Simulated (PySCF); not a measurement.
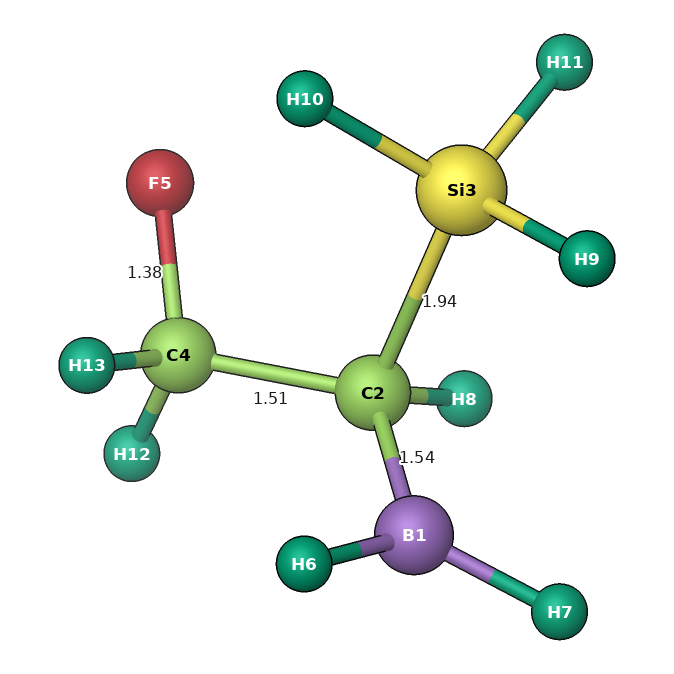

Bond lengths are marked in Å; every bond is drawn as one stick. The geometry was computed by an optimisation with PBE0-D3(BJ)/def2-SVP. No frequency run is at hand to confirm it as a minimum.

### Which of the marked bonds are single, double, triple or aromatic?

B1–C2 single; C2–Si3 single; C2–C4 single; C4–F5 single.

### Give the structure as SMILES.

B[C@H]([SiH3])CF

The PBE0-D3(BJ)/def2-SVP geometry optimisation behind this (13 atoms in its input) took 60 s (wall time) on one thread of Arm Neoverse V1, with a peak memory of 0.49 GiB. The host was shared, so the time is rough.
